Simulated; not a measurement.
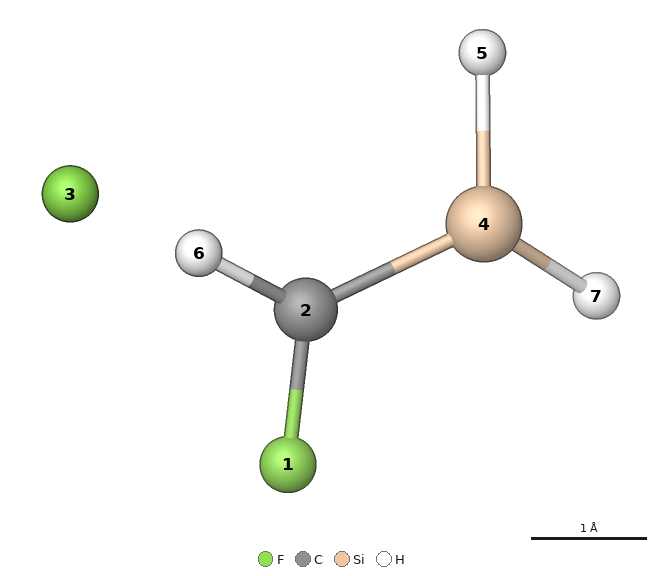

The atoms are numbered. State: charge −1, singlet. The geometry was computed by an optimisation with PBE-D4/def2-SVPD. No frequency run is at hand to confirm it as a minimum.

Estimate the angles F1–C2–Si4, F1–C2–H6, Si4–C2–H6, C2–Si4–H5, C2–Si4–H7, H5–Si4–H7.

```json
{"angle": "F1–C2–Si4", "degrees": "118.9"}
{"angle": "F1–C2–H6", "degrees": "112.6"}
{"angle": "Si4–C2–H6", "degrees": "127.8"}
{"angle": "C2–Si4–H5", "degrees": "115.1"}
{"angle": "C2–Si4–H7", "degrees": "122.3"}
{"angle": "H5–Si4–H7", "degrees": "112.9"}
```

Cost: the calculation behind this (7 atoms in its input) took 29 s of wall time on 2 threads of Arm Neoverse V2. The host was shared with other jobs. The program was a development build.
